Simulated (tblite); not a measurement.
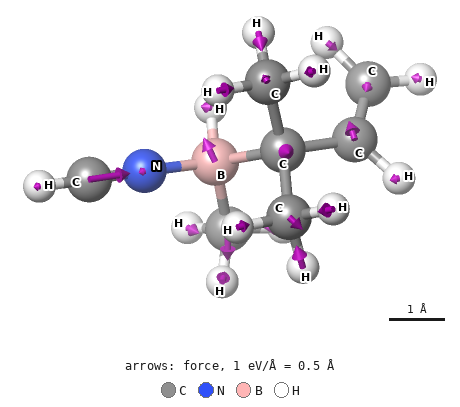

Starting geometry of C7H14BN with the computed forces as purple arrows. A ball-and-stick model, seen from a free direction.

Level of theory: GFN2-xTB geometry optimisation, gas phase in tblite. 

### Is this structure relaxed? If not, where do the atoms go?

It isn't relaxed: the largest force vector, on a C atom, is 1.71 eV/Å. The final displacements have little in common with the starting forces (cosine between the two patterns 0.13). The energy falls by 26.9 kJ/mol in 123 geometry steps. The largest move after the best rigid fit is that of an H atom, 1.13 Å. Largest moves by element: H 1.13 Å, C 0.47 Å, B 0.12 Å, N 0.09 Å. Near-neighbour distances that change, for instance: B–N 1.490 → 1.445 Å, B–C 1.594 → 1.637 Å, B–C 1.653 → 1.686 Å, C–H 1.116 → 1.090 Å. Bond angles that change, for instance: C–C–H 119.5° → 113.9°, N–B–C 110.6° → 105.5°, C–B–H 107.6° → 112.3°. Among other motions, groups turn about C–C by about 40°. The run took 0.86 s on 1 thread of Arm Neoverse V2, on a shared host.
